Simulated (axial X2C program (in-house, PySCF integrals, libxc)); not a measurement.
## Run report: RhSe, relativistic diatomic calculation

RhSe, single determinant with Ω = 3/2. Level asked for: TPSSh, two-component X2C with atomic mean-field Coulomb and Gaunt terms, Rh dyall-cv3z, Se dyall-cv3z (cores contracted) (axial X2C program (in-house, PySCF integrals, libxc)).

The input:
```
{"zs": [45, 34], "q": 0, "bas": ["dyall-cv3z", "dyall-cv3z"], "levels": ["PBE0", "HF", "TPSSh"], "cc": true, "r0": 2.17, "thr": -2.0, "nmax": 90, "npts": 10, "nst": 2, "ntry": 6}
```

The line is the task of a batch: nuclear charges, charge, bases, the levels to run, a first guess of the distance and further settings. This report covers TPSSh with spin-orbit coupling. The log is that of the reference distance 2.192 Å.

Launched within a batch (the task file carries these settings):
```bash
python <driver script> task.json out
```

Log:
```
two-component X2C + atomic mean field  TPSSh
basis functions 252  fitting functions 1260  grid points 5800
iter        total energy     max residual
   1      -7210.653030620     1.27e-01
   2      -7210.654370701     6.81e-03
   3      -7210.649685867     1.41e-02
   4      -7210.649688572     1.42e-02
   5      -7210.654812595     4.63e-04
   6      -7210.654816291     3.11e-04
   7      -7210.654818578     1.87e-04
   8      -7210.654819670     3.47e-05
   9      -7210.654819748     3.76e-05
  10      -7210.654819788     3.68e-06
  11      -7210.654819789     2.09e-06
converged
one-electron -10706.84401222  Coulomb 3358.45837041  exact exchange -22.41997923  xc functional -205.89209010  nuclear repulsion 369.36183061  atomic mean-field constant -3.31893927
```

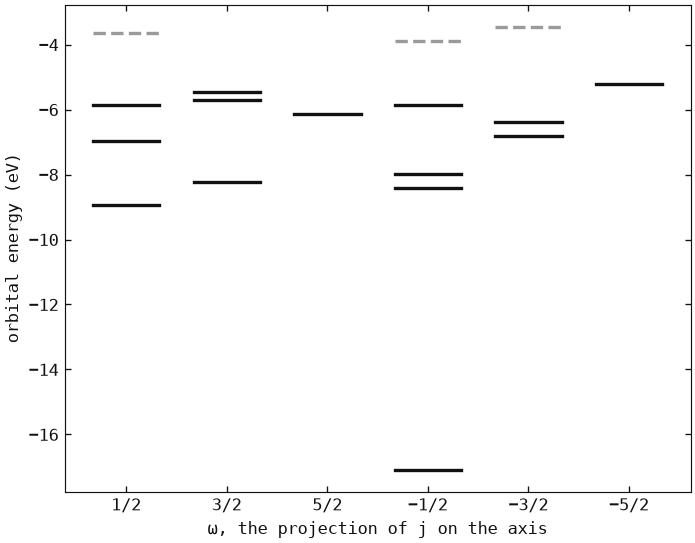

Fig. 1: Orbital energies near the frontier at 2.19 Å, filled (solid) and empty (dashed). The highest filled spinor (−5/2; 100 % Rh d) lies at −5.20 eV, the lowest empty one (−1/2; 48 % Rh d, 30 % Rh s) at −3.88 eV.

What the run reported:

| quantity | value |
| --- | --- |
| outcome | not converged in a step after the SCF shown |
| hardware | 1 CPU thread, shared host |
| wall time | 3.6 s |

What went wrong:

The SCF whose log is shown converged, but a later step did not. The run therefore gave no full result.
